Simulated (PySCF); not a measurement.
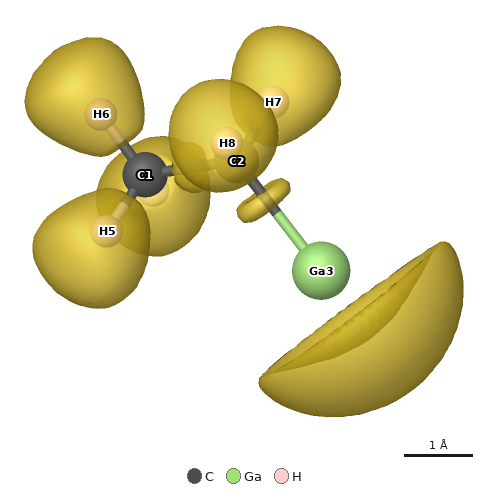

*C2H5Ga (SMILES C[CH2][Ga]). Isosurface of the electron localisation function at 0.85 (yellow), seen at a tilt. Only the valence region is drawn (cores and ρ < 0.01 e/Å³ removed).*

Geometry: PBE0-D4/def2-SVP.

Theory: Gaussian-basis quantum chemistry of an isolated molecule with PySCF, energy and nuclear gradient, functional PBE0 in PySCF 2.14.0.

```xyz
8

C    -0.7878    1.2064    0.3212
C     0.5319    0.8631    1.0120
Ga    0.3591    0.4751    3.0153
H    -1.5237    0.3884    0.4056
H    -1.2620    2.1022    0.7575
H    -0.6687    1.4096   -0.7572
H     1.0029   -0.0201    0.5367
H     1.2624    1.6870    0.8892
```

Describe the localisation domains.

Answer. At this value the surface marks out one region between bonded C–C atoms (shared pairs), five regions around hydrogen nuclei, one lobe of the valence shell of C pointing towards Ga (polar bonds) and one lobe on Ga, pointing away from the bonds (lone pairs).

Values along some short contacts:
C–C (1.53 Å): the ELF peaks at about 0.95 between the atoms; a covalent bond. C–Ga (2.05 Å): the ELF peaks at about 0.95 in the valence shell of C, 0.7 Å from its nucleus, and is about 0.60 at the midpoint.

Time and hardware: the PySCF run behind this (8 atoms in its input) took 18 s (wall time) on 2 threads of Arm Neoverse V1. The host was shared with other jobs.
